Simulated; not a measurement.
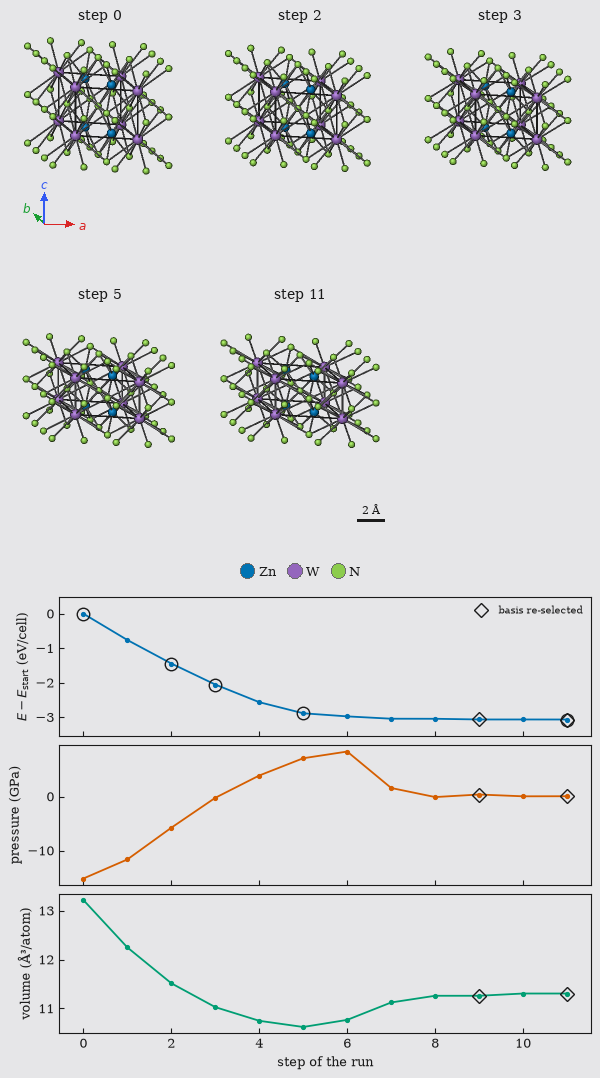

Frames of a relaxation of crystalline Zn2WN3 (a generated structure, set up in P6/mmm) (coarse preliminary run), marked on the history of the run. The picture is a ball-and-stick view of the cell of the calculation, seen slightly off an axis.

Computed with DFT PBE, scalar-relativistic, plane waves, PAW.

The input:
```yaml
crystal:
  lattice:
    - [4.90537059, 0.0, 0.0]
    - [-2.45268529, 4.24817555, 0.0]
    - [0.0, 0.0, 3.80579229]
  atoms:
    - { symbol: Zn, position: [0.33333333, 0.66666667, 0.0] }
    - { symbol: Zn, position: [0.66666667, 0.33333333, 0.0] }
    - { symbol: W, position: [0.0, 0.0, 0.0] }
    - { symbol: "N", position: [0.5, 0.0, 0.5] }
    - { symbol: "N", position: [0.5, 0.5, 0.5] }
    - { symbol: "N", position: [0.0, 0.5, 0.5] }
basis:
  ecutwfc: 420
kpoints:
  mp_grid: { grid: [6, 6, 4] }
hamiltonian:
  xc: pbe
scf:
  occupations: { method: gaussian, width: 0.1 }
  lower_state_search: "off"
output:
  forces: true
  stress: true
  eigenvalues: true
  populations: true
magnetization:
  spin_polarized: true
relax:
  adjacent_minimum: "off"
  f_tol: 0.04
  max_steps: 70
  cell: { stress_tol: 0.4 }
```

Command:
```bash
dft run input.yaml --threads 1 --pin off --max-ram 2048MiB --backend cpu --events-out ev --progress --plain --runs-dir out
```

Question: What happens along the run?

Answer: Over 9 accepted moves (11 points after the start) the energy falls by 3.067 eV per cell of the calculation. All forces vanish by symmetry, so only the cell relaxes. Pressure: −15.16 GPa at the start and 0.05 GPa at the end. At 2 points the geometry stayed and the basis and grid were re-selected for the new cell (energy shift of 20.3 meV per cell of the calculation at most each time). No atom moves by more than 0.005 Å relative to the cell. Cell: a = b 4.905 → 5.288 Å (+7.8 %), c 3.806 → 2.801 Å (−26.4 %). Volume −14.5 %. Some distances before and after: W3–W3 3.806 → 2.801 Å, Zn1–N4 2.372 → 2.072 Å, Zn1–W3 2.832 → 3.053 Å, W3–N4 3.104 → 2.992 Å. Among the angles between lasting bonds that change: Zn1–N5–Zn2 73.3° → 94.9°, Zn1–N5–Zn1 106.7° → 85.1°, N4–Zn1–N4 106.7° → 85.1°. The space group stays P6/mmm (No. 191). The run took 2.2 min on 1 thread of Intel(R) Xeon(R) Platinum 8488C (Sapphire Rapids), with other jobs on the host, peak memory 0.5 GiB. Energy changes below include the shifts from bases selected anew. From step 0 to 2: volume −12.9 %, energy −1.444 eV per cell of the calculation. From step 2 to 3: volume −4.2 %, energy −0.609 eV per cell of the calculation. From step 3 to 5: volume −3.7 %, energy −0.833 eV per cell of the calculation. From step 5 to 11: volume +6.4 %, energy −0.181 eV per cell of the calculation.

Limits of the set-up: the k-point mesh may be coarse for a cell with partly filled bands.
